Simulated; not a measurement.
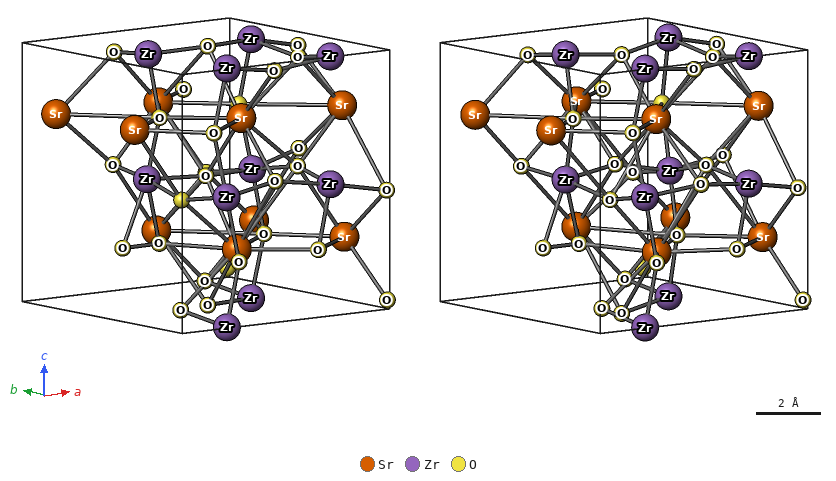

Two geometries of a defect cell of composition Sr8Zr8O25 (cell charge +1), drawn at one scale. One is the start of a relaxation, the other its converged end. The picture is a ball-and-stick view of the cell of the calculation (origin shifted), seen from a free direction.

Level of theory: DFT, HSE06, PAW, plane waves. Set-up: plane-wave cutoff 420 eV; k-point mesh 1 × 1 × 1; mesh shifted by (0.25, 0.25, 0.25); collinear spin; atoms relaxed in a fixed cell; force threshold 0.03 eV/Å; at most 80 steps.

Which of the two is the end point?

The right one is the relaxed one. The atoms of the start lie slightly off their symmetric places, so part of the fall in energy undoes that. An O atom moves most: 0.57 Å along [0 3 2]. Largest moves by element: O 0.57 Å, Sr 0.29 Å, Zr 0.06 Å. The cell doesn't change. Near-neighbour distances that change, for instance: O–Sr 2.810 → 3.426 Å, O–Sr 3.221 → 2.622 Å, O–Sr 2.813 → 3.405 Å, O–Sr 3.474 → 2.992 Å. Among the angles between lasting bonds that change: Sr–O–Zr 83.6° → 102.3°, Sr–O–Zr 83.8° → 97.6°, Sr–O–Zr 107.1° → 93.6°. Over 17 geometry steps the energy falls by 0.160 eV per cell of the calculation. The largest force component goes from 0.72 to 0.027 eV/Å.

Limits of the set-up: the periodic images lie only 8.3 Å apart, so the values are limited by the cell's size; the cell is charged, on a uniform background, and energies carry no finite-size correction.

Time and hardware: the HSE06 relaxation behind this (41 atoms in its input) took 66 s (wall time) on one NVIDIA GB200 GPU, with 8 threads of Arm Neoverse V2. The command was `dft run in.yaml --threads 8 --pin off --max-ram 118750MiB --runs-dir r --events-out ev --progress --plain --backend cuda --devices 0, --max-vram 170GiB`. The host was shared, so the time is rough. The program was a development build.
